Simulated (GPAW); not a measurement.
**InSe (GaSe-type monolayer): sheet polarisability**

Aim: the sheet polarisability of InSe (GaSe-type monolayer), with and without local fields.

Main program and level: GPAW 26.7.0; PBE and many-body steps on it, plane waves.

## 1. Starting point

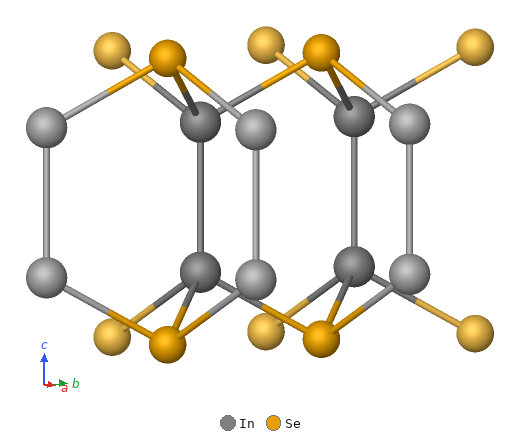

The starting structure, seen from the side, with the c axis up (indium grey, selenium orange). 1×2×1 cells are drawn. Some periodic images of atoms are drawn too.

The cell holds 4 atoms: 2 In and 2 Se. Its edges and angles: a = 4.068 Å, b = 4.068 Å, c = 16.000 Å, α = 90.0°, β = 90.0°, γ = 120.0°. Vacuum lies along c.

Coordinates:

```xyz
4
Lattice="4.0679 0.0000 0.0000 -2.0340 3.5229 0.0000 0.0000 0.0000 16.0000" Properties=species:S:1:pos:R:3
In    0.0000    2.3486    9.4086
In    0.0000    2.3486    6.5914
Se    2.0340    1.1743   10.6886
Se    2.0340    1.1743    5.3114
```

The structure was relaxed with PBE. The runs that relaxed it are not among those shown.

## 2. Empty states on the mesh, 15×15×1 mesh, 304 bands

This step: GPAW 26.7.0; DFT, PBE, plane waves, PAW.

The sums over transitions need many empty states on a uniform mesh; this step solves for them.

The input, run.py:

```python
import json
import numpy as np
from gpaw.mpi import world
from gpaw import GPAW

calc = GPAW('gs.gpw').fixed_density(kpts={'size': (15, 15, 1), 'gamma': True},
    nbands=354,
    convergence={'bands': 304},
    txt='nscf.txt')
calc.write('full.gpw', mode='all')
res = {}
kpts = calc.get_ibz_k_points()
res['kpts'] = kpts
res['eigenvalues'] = [calc.get_eigenvalues(kpt=k) for k in range(len(kpts))]
res['n_electrons'] = calc.get_number_of_electrons()

if world.rank == 0:
    with open('result.json', 'w') as f:
        json.dump(res, f, default=lambda x: x.tolist())
```

The run is started by

```
mpirun -n 4 gpaw python run.py
```

Numbers of over 12 decimals in the logs are rounded to 6 here.

Output:

```text
Diagonalizing LCAO Hamiltonian
Converting LCAO to pw mode
convergence criteria:
- Maximum integral of absolute [eigenst]ate change: 4e-08 eV^2 / valence electron
maximum number of iterations: 100

SCF iterations
|iter     |     time |      energy | eigst |  dens |
|iter:   1|  |             | +4.36 |       |
|iter:   2|  |             | +3.18 |       |
|iter:   3|  |             | +2.08 |       |
[...]
|iter:  18|  |             | -7.02 |       |
|iter:  19|  |             | -7.26 |       |
|iter:  20|  |             | -7.46c|       |
SCF steps: 20
  __  _  _
 | _ |_)|_||  |
 |__||  | ||/\| - 26.7.0

Input parameters:
  mode=PW(ecut=450.000000),
  convergence={'bands': 304},
  gpts=array([20, 20, 80]),
  kpts=MonkhorstPack(size=(15, 15, 1), gamma=True),
  maxiter=100,
  nbands=354,
  occupations=Occupations(name='fermi-dirac', width=0.001, fixmagmom=False),
  parallel={},
  xc=XC(name='PBE')
# Writing to full.gpw (mode='all')
  [... matrices ...]

timing:  # [seconds]
  Total: 0.202  # ━━━━━━━━━━━━━━━━━━━━━━━━━━━━━━━━━━━━━━━━━━━━━━━━━━━━━━━━━━━
```

It took 8.7 min on 4 MPI ranks of Arm Neoverse V2, shared host; peak memory 1.9 GiB.

Numbers from this step:

- gap: 1.457 eV
- k of the valence top: 0.1333, 0, 0
- k of the conduction bottom: 0, 0, 0
- least direct gap: 1.525 eV
- k points computed: 27
- lowest point of the top converged band, above the valence top: 65.3968 eV

On this mesh the gap is 1.457 eV.

## 3. RPA response

The response function is computed on a frequency grid, with local fields up to the given cutoff.

This step: linear response, RPA, on PBE, plane waves, PAW.

The input, run.py:

```python
import json
import numpy as np
from gpaw.mpi import world
from gpaw.response.df import DielectricFunction

df = DielectricFunction('full.gpw',
    ecut=50,
    nbands=304,
    eta=0.2,
    frequencies={'type': 'nonlinear', 'domega0': 0.05, 'omega2': 10.0},
    intraband=False,
    truncation='2D',
    txt='df.txt')
res = {'optical': {}, 'eels': []}
for d in 'x':
    y0, y = df.get_polarizability(direction=d, xc='RPA', filename=None)
    res['optical'][d] = [y0.real, y0.imag, y.real, y.imag]
res['w'] = df.get_frequencies()
for q_c in [[0.0666666667, 0, 0], [0.2, 0, 0], [0.4666666667, 0, 0], [0.8, 0, 0], [1.2, 0, 0]]:
    res['eels'].append(df.get_eels_spectrum(q_c=q_c, xc='RPA', filename=None))

if world.rank == 0:
    with open('result.json', 'w') as f:
        json.dump(res, f, default=lambda x: x.tolist())
```

The run is started by

```
mpirun -n 4 gpaw python run.py
```

Output:

```text
Using integrator: PointIntegrator
NonLinearFrequencyDescriptor(from 0.000 to 81.024 eV, 373 points)
Nonperiodic BCs:  [False False  True]
Using integrator: PointIntegrator
NonLinearFrequencyDescriptor(from 0.000 to 81.024 eV, 373 points)
Nonperiodic BCs:  [False False  True]

Calculating chi0 body with:
    Ground state adapter containing:
    Number of spins: 1
    Number of kpoints: 225
    Number of irreducible kpoints: 27
    Number of completely occupied states: 19
    Number of partially occupied states: 19
    Occupied states memory: 9.27734375 M / cpu

    Linear response parametrization:
    q_c: [0.0, 0.0, 0.0]
    Number of frequency points: 373
    Planewave cutoff: 50.0
    Number of bands: 304
    Number of planewaves: 193
    Broadening (eta): 0.2
    comm.size: 4
    kncomm.size: 4
    blockcomm.size: 1

    Memory estimate of potentially large arrays:
        chi0_wGG: 212.003738 M / cpu
Integrating chi0 body.

Symmetries of q_c:
    Direct symmetries (Uq -> q): 12
    Indirect symmetries (TUq -> q): 12
In total 24 allowed symmetries.

  [... matrices ...]
27 groups of equivalent kpoints. 88.0% reduction.

Integral kind: spectral function

Calculating chi0 optical extensions with:
    Ground state adapter containing:
    Number of spins: 1
    Number of kpoints: 225
    Number of irreducible kpoints: 27
    Number of completely occupied states: 19
    Number of partially occupied states: 19
    Occupied states memory: 9.27734375 M / cpu

    Linear response parametrization:
    Number of frequency points: 373
    Planewave cutoff: 50.0
    Number of bands: 304
    Number of planewaves: 193
    Broadening (eta): 0.2
Integrating chi0 head and wings.

Symmetries of q_c:
    Direct symmetries (Uq -> q): 12
    Indirect symmetries (TUq -> q): 12
In total 24 allowed symmetries.

  [... matrices ...]
27 groups of equivalent kpoints. 88.0% reduction.

Integral kind: spectral function wings

Calculating chi0 body with:
    Ground state adapter containing:
    Number of spins: 1
    Number of kpoints: 225
    Number of irreducible kpoints: 27
    Number of completely occupied states: 19
    Number of partially occupied states: 19
    Occupied states memory: 9.27734375 M / cpu

    Linear response parametrization:
    q_c: [0.0666666667, 0.0, 0.0]
    Number of frequency points: 373
    Planewave cutoff: 50.0
    Number of bands: 304
    Number of planewaves: 188
    Broadening (eta): 0.2
    comm.size: 4
    kncomm.size: 4
    blockcomm.size: 1

    Memory estimate of potentially large arrays:
        chi0_wGG: 201.161376953125 M / cpu
Integrating chi0 body.

Symmetries of q_c:
    Direct symmetries (Uq -> q): 4
    Indirect symmetries (TUq -> q): 0
In total 4 allowed symmetries.

  [... matrices ...]
120 groups of equivalent kpoints. 46.666667% reduction.

Integral kind: spectral function

[... 4 further calls ...]
```

It took 5.2 min on 4 MPI ranks; peak memory 3.7 GiB.

This step gave:

```yaml
static_polarisability_of_the_sheet_a: 4.255
the_same_without_local_fields: 5.012
```

The static value is 4.26.

The Im polarisability of the sheet has structure finer than the step of the table below, so its rows give means over 2 eV, whole bins alone (the curve runs from 0 to 39.8 eV). Peaks (eV: height): xx, no local fields 4.0: 10.3; xx, local fields 4.0: 8.36.

RPA, broadening 0.2 eV. The Im polarisability of the sheet by photon energy; means over each step:

```
photon energy (eV)  xx, no local fields (Å)  xx, local fields (Å)
                 2                     1.49                  1.24
                 4                     7.61                  6.25
                 6                     4.73                  4.04
                 8                     1.89                  1.80
                10                     1.04                  1.01
                12                    0.470                 0.476
                14                    0.356                 0.303
                16                    0.276                 0.294
                18                    0.262                 0.273
                20                    0.205                 0.237
                22                    0.143                 0.182
                24                    0.114                 0.148
                26                    0.100                 0.138
                28                   0.0997                 0.131
                30                   0.0822                 0.111
                32                   0.0726                0.0983
                34                   0.0686                0.0763
                36                   0.0621                0.0615
                38                   0.0560                0.0517
```

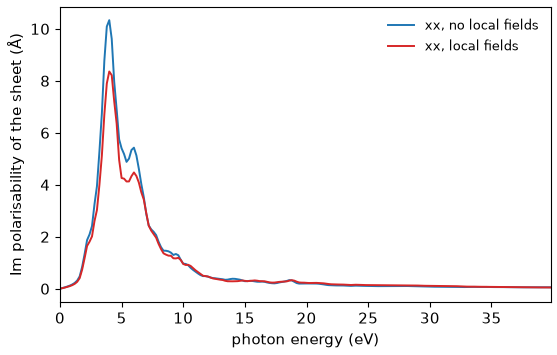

Im polarisability of the sheet, plotted against photon energy.

## 4. RPA response, local-field cutoff (15×15×1 mesh, 304 bands, screening to 100 eV, broadening 0.2 eV)

Changes to run.py since step 3:

```diff
@@ -6,3 +6,3 @@
 df = DielectricFunction('full.gpw',
-    ecut=50,
+    ecut=100,
     nbands=304,
@@ -18,3 +18,3 @@
 res['w'] = df.get_frequencies()
-for q_c in [[0.0666666667, 0, 0], [0.2, 0, 0], [0.4666666667, 0, 0], [0.8, 0, 0], [1.2, 0, 0]]:
+for q_c in [[0.4666666667, 0, 0]]:
     res['eels'].append(df.get_eels_spectrum(q_c=q_c, xc='RPA', filename=None))
```

The run is started by

```
mpirun -n 4 gpaw python run.py
```

Output:

```text
Using integrator: PointIntegrator
NonLinearFrequencyDescriptor(from 0.000 to 81.024 eV, 373 points)
Nonperiodic BCs:  [False False  True]
Using integrator: PointIntegrator
NonLinearFrequencyDescriptor(from 0.000 to 81.024 eV, 373 points)
Nonperiodic BCs:  [False False  True]

Calculating chi0 body with:
    Ground state adapter containing:
    Number of spins: 1
    Number of kpoints: 225
    Number of irreducible kpoints: 27
    Number of completely occupied states: 19
    Number of partially occupied states: 19
    Occupied states memory: 9.27734375 M / cpu

    Linear response parametrization:
    q_c: [0.0, 0.0, 0.0]
    Number of frequency points: 373
    Planewave cutoff: 100.0
    Number of bands: 304
    Number of planewaves: 549
    Broadening (eta): 0.2
    comm.size: 4
    kncomm.size: 4
    blockcomm.size: 1

    Memory estimate of potentially large arrays:
        chi0_wGG: 1715.432327 M / cpu
Integrating chi0 body.

Symmetries of q_c:
    Direct symmetries (Uq -> q): 12
    Indirect symmetries (TUq -> q): 12
In total 24 allowed symmetries.

  [... matrices ...]
27 groups of equivalent kpoints. 88.0% reduction.

Integral kind: spectral function

Calculating chi0 optical extensions with:
    Ground state adapter containing:
    Number of spins: 1
    Number of kpoints: 225
    Number of irreducible kpoints: 27
    Number of completely occupied states: 19
    Number of partially occupied states: 19
    Occupied states memory: 9.27734375 M / cpu

    Linear response parametrization:
    Number of frequency points: 373
    Planewave cutoff: 100.0
    Number of bands: 304
    Number of planewaves: 549
    Broadening (eta): 0.2
Integrating chi0 head and wings.

Symmetries of q_c:
    Direct symmetries (Uq -> q): 12
    Indirect symmetries (TUq -> q): 12
In total 24 allowed symmetries.

  [... matrices ...]
27 groups of equivalent kpoints. 88.0% reduction.

Integral kind: spectral function wings

Calculating chi0 body with:
    Ground state adapter containing:
    Number of spins: 1
    Number of kpoints: 225
    Number of irreducible kpoints: 27
    Number of completely occupied states: 19
    Number of partially occupied states: 19
    Occupied states memory: 9.27734375 M / cpu

    Linear response parametrization:
    q_c: [0.4666666667, 0.0, 0.0]
    Number of frequency points: 373
    Planewave cutoff: 100.0
    Number of bands: 304
    Number of planewaves: 522
    Broadening (eta): 0.2
    comm.size: 4
    kncomm.size: 4
    blockcomm.size: 1

    Memory estimate of potentially large arrays:
        chi0_wGG: 1550.850403 M / cpu
Integrating chi0 body.

Symmetries of q_c:
    Direct symmetries (Uq -> q): 4
    Indirect symmetries (TUq -> q): 0
In total 4 allowed symmetries.

  [... matrices ...]
120 groups of equivalent kpoints. 46.666667% reduction.

Integral kind: spectral function
```

Wall time 3.6 min (4 MPI ranks); peak memory 21 GiB.

This step gave:

```yaml
static_polarisability_of_the_sheet_a: 4.191
the_same_without_local_fields: 5.012
```

The static value is 4.19.

The Im polarisability of the sheet has structure finer than the step of the table below, so its rows give means over 5 eV, whole bins alone (the curve runs from 0 to 39.8 eV). Peaks (eV: height): xx, no local fields 4.0: 10.3; xx, local fields 4.0: 8.12.

RPA, broadening 0.2 eV. Im polarisability of the sheet against photon energy; means over each step:

```
photon energy (eV)  xx, no local fields (Å)  xx, local fields (Å)
                 5                     5.48                  4.56
                10                     1.08                  1.04
                15                    0.313                 0.300
                20                    0.210                 0.236
                25                    0.108                 0.144
                30                   0.0852                 0.114
                35                   0.0645                0.0694
```

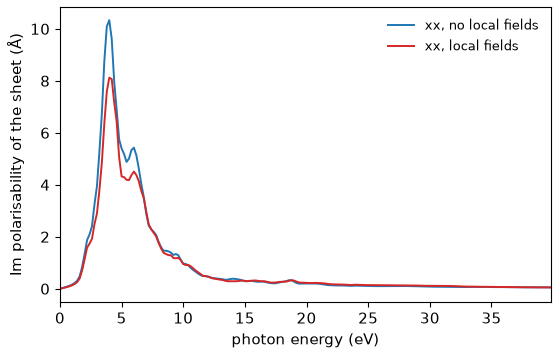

Im polarisability of the sheet against photon energy.

## 5. RPA response, fewer bands (15×15×1 mesh, 24 bands, screening to 50 eV, broadening 0.2 eV)

Changes to run.py since step 4:

```diff
@@ -6,4 +6,4 @@
 df = DielectricFunction('full.gpw',
-    ecut=100,
-    nbands=304,
+    ecut=50,
+    nbands=24,
     eta=0.2,
@@ -18,3 +18,3 @@
 res['w'] = df.get_frequencies()
-for q_c in [[0.4666666667, 0, 0]]:
+for q_c in []:
     res['eels'].append(df.get_eels_spectrum(q_c=q_c, xc='RPA', filename=None))
```

The run is started by

```
mpirun -n 4 gpaw python run.py
```

Output:

```text
Using integrator: PointIntegrator
NonLinearFrequencyDescriptor(from 0.000 to 20.376 eV, 222 points)
Nonperiodic BCs:  [False False  True]
Using integrator: PointIntegrator
NonLinearFrequencyDescriptor(from 0.000 to 20.376 eV, 222 points)
Nonperiodic BCs:  [False False  True]

Calculating chi0 body with:
    Ground state adapter containing:
    Number of spins: 1
    Number of kpoints: 225
    Number of irreducible kpoints: 27
    Number of completely occupied states: 19
    Number of partially occupied states: 19
    Occupied states memory: 9.27734375 M / cpu

    Linear response parametrization:
    q_c: [0.0, 0.0, 0.0]
    Number of frequency points: 222
    Planewave cutoff: 50.0
    Number of bands: 24
    Number of planewaves: 193
    Broadening (eta): 0.2
    comm.size: 4
    kncomm.size: 4
    blockcomm.size: 1

    Memory estimate of potentially large arrays:
        chi0_wGG: 126.179169 M / cpu
Integrating chi0 body.

Symmetries of q_c:
    Direct symmetries (Uq -> q): 12
    Indirect symmetries (TUq -> q): 12
In total 24 allowed symmetries.

  [... matrices ...]
27 groups of equivalent kpoints. 88.0% reduction.

Integral kind: spectral function

Calculating chi0 optical extensions with:
    Ground state adapter containing:
    Number of spins: 1
    Number of kpoints: 225
    Number of irreducible kpoints: 27
    Number of completely occupied states: 19
    Number of partially occupied states: 19
    Occupied states memory: 9.27734375 M / cpu

    Linear response parametrization:
    Number of frequency points: 222
    Planewave cutoff: 50.0
    Number of bands: 24
    Number of planewaves: 193
    Broadening (eta): 0.2
Integrating chi0 head and wings.

Symmetries of q_c:
    Direct symmetries (Uq -> q): 12
    Indirect symmetries (TUq -> q): 12
In total 24 allowed symmetries.

  [... matrices ...]
27 groups of equivalent kpoints. 88.0% reduction.

Integral kind: spectral function wings
```

The job ended after 5.7 s (4 MPI ranks; peak memory 1.8 GiB).

This step gave:

| Quantity | Value |
| --- | --- |
| static polarisability of the sheet (Å) | 3.957 |
| the same without local fields | 4.496 |

## 6. RPA response, scissors (15×15×1 mesh, 304 bands, screening to 50 eV, broadening 0.2 eV)

Changes to run.py since step 5:

```diff
@@ -7,3 +7,3 @@
     ecut=50,
-    nbands=24,
+    nbands=304,
     eta=0.2,
@@ -12,2 +12,3 @@
     truncation='2D',
+    eshift=1.5,
     txt='df.txt')
```

The run is started by

```
mpirun -n 4 gpaw python run.py
```

Output:

```text
Using integrator: PointIntegrator
NonLinearFrequencyDescriptor(from 0.000 to 81.024 eV, 373 points)
Nonperiodic BCs:  [False False  True]
Using integrator: PointIntegrator
NonLinearFrequencyDescriptor(from 0.000 to 81.024 eV, 373 points)
Nonperiodic BCs:  [False False  True]

Calculating chi0 body with:
    Ground state adapter containing:
    Number of spins: 1
    Number of kpoints: 225
    Number of irreducible kpoints: 27
    Number of completely occupied states: 19
    Number of partially occupied states: 19
    Occupied states memory: 9.27734375 M / cpu

[...]
Ground state adapter containing:
    Number of spins: 1
    Number of kpoints: 225
    Number of irreducible kpoints: 27
    Number of completely occupied states: 19
    Number of partially occupied states: 19
    Occupied states memory: 9.27734375 M / cpu

    Linear response parametrization:
    Number of frequency points: 373
    Planewave cutoff: 50.0
    Number of bands: 304
    Number of planewaves: 193
    Broadening (eta): 0.2
Integrating chi0 head and wings.

Symmetries of q_c:
    Direct symmetries (Uq -> q): 12
    Indirect symmetries (TUq -> q): 12
In total 24 allowed symmetries.

  [... matrices ...]
27 groups of equivalent kpoints. 88.0% reduction.

Integral kind: spectral function wings
```

It took 33 s on 4 MPI ranks; peak memory 3.5 GiB; 2.2 min of CPU time.

This step gave:

| Quantity | Value |
| --- | --- |
| static polarisability of the sheet (Å) | 3.221 |
| the same without local fields | 3.727 |

The static value is 3.22.

## 7. RPA response, more bands than the file holds (15×15×1 mesh, 912 bands, screening to 30 eV, broadening 0.2 eV)

Changes to run.py since step 6:

```diff
@@ -6,4 +6,4 @@
 df = DielectricFunction('full.gpw',
-    ecut=50,
-    nbands=304,
+    ecut=30,
+    nbands=912,
     eta=0.2,
@@ -12,3 +12,2 @@
     truncation='2D',
-    eshift=1.5,
     txt='df.txt')
```

The run is started by

```
mpirun -n 4 gpaw python run.py
```

Output:

```text

--- the script ended with ---
AssertionError: (912, 354)
```

The job ended after 12 s (4 MPI ranks; peak memory 0.68 GiB).

The run stopped with an error after 12 s.

The fault put into this input: more bands than the file holds.

## 8. The runs together

Times are wall times on 4 MPI ranks of Arm Neoverse V2, shared host, good to a factor of about two.

The polarisability of a sheet is α = (ε − 1) L / 4π, with L the height of the cell, and does not depend on L.

```
                                                                                               run  static polarisability (Å)  without local fields     time
                                                                                      RPA response                       4.26                  5.01  5.2 min
RPA response, local-field cutoff (15×15×1 mesh, 304 bands, screening to 100 eV, broadening 0.2 eV)                       4.19                  5.01  3.6 min
         RPA response, fewer bands (15×15×1 mesh, 24 bands, screening to 50 eV, broadening 0.2 eV)                       3.96                  4.50    5.7 s
           RPA response, scissors (15×15×1 mesh, 304 bands, screening to 50 eV, broadening 0.2 eV)                       3.22                  3.73     33 s
```

## 9. Summary of results

```
RPA response                                                                                       : static polarisability (Å) 4.26
RPA response, local-field cutoff (15×15×1 mesh, 304 bands, screening to 100 eV, broadening 0.2 eV) : static polarisability (Å) 4.19
RPA response, fewer bands (15×15×1 mesh, 24 bands, screening to 50 eV, broadening 0.2 eV)          : static polarisability (Å) 3.96
RPA response, scissors (15×15×1 mesh, 304 bands, screening to 50 eV, broadening 0.2 eV)            : static polarisability (Å) 3.22
```

What this shows: In the optical limit the electronic static polarisability (Å) is 4.26, against 5.01 without local fields. RPA response, local-field cutoff (15×15×1 mesh, 304 bands, screening to 100 eV, broadening 0.2 eV): static polarisability (Å) = 4.19. RPA response, fewer bands (15×15×1 mesh, 24 bands, screening to 50 eV, broadening 0.2 eV): static polarisability (Å) = 3.96. RPA response, scissors (15×15×1 mesh, 304 bands, screening to 50 eV, broadening 0.2 eV): static polarisability (Å) = 3.22. ε(0) converges slowly with a Γ-centred mesh, and this one is not shown settled. Unless a shift is named, the levels are those of the density functional, and only a kernel with a long-range part can bind an exciton.

[Paths, hosts, dates, memory and timing lines, banners, echoed tables and standing remarks are left out of the program output.]

[Logs are printed without paths, hosts, clocks, repeated set-up lines and the standing remarks that a program may print on its own settings, such as how far it seeks lower states.]

[Runs of the session that timed out or met a known fault of the program may be left out.]

[Hosts, paths, dates, database ids (printed as entryN), source tags and the programs' standing remarks are cut or masked in the printed files.]
